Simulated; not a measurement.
# puckered GeSe 3 layers: electron bands

Puckered GeSe 3 layers, with a = 4.255 Å and b = 3.943 Å in the plane. The bands below were calculated with the PBE functional (a plane-wave cutoff of 420 eV and 10 × 12 × 1 k-points). Zero is the top of the valence band.

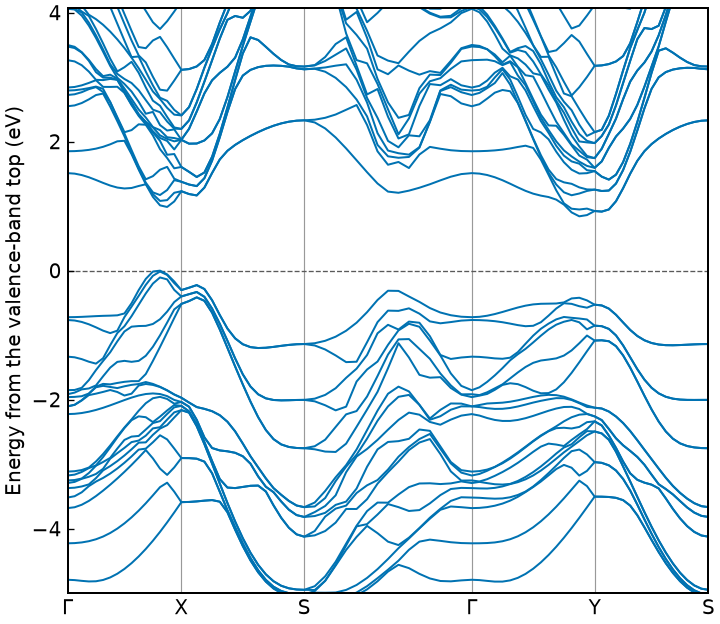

On the lines shown, the highest filled state is between X and Γ (about 19 % of the way from X), the lowest empty one between Y and Γ (about 12 % of the way from Y). The gap between them is 0.84 eV and indirect; the smallest vertical gap is 1.01 eV, between X and Γ (about 19 % of the way from X). PBE as a rule gives too small a gap, so the measured one is probably larger. The run leaves out spin–orbit coupling, which splits some of these bands by up to a few tenths of an eV.

| point | highest filled (eV) | lowest empty (eV) | difference (eV) |
| --- | --- | --- | --- |
| Γ | −0.72 | 1.51 | 2.23 |
| X | −0.30 | 1.23 | 1.53 |
| S | −1.14 | 2.33 | 3.47 |
| Y | −0.53 | 0.92 | 1.45 |

Cost of the run (SCF, bands and DOS, PBE-D3(BJ), GeSe, 12 atoms, k-mesh 10×12×1, cutoff 420 eV): 3.5 min of wall time on 4 threads of Arm Neoverse V1, shared host.
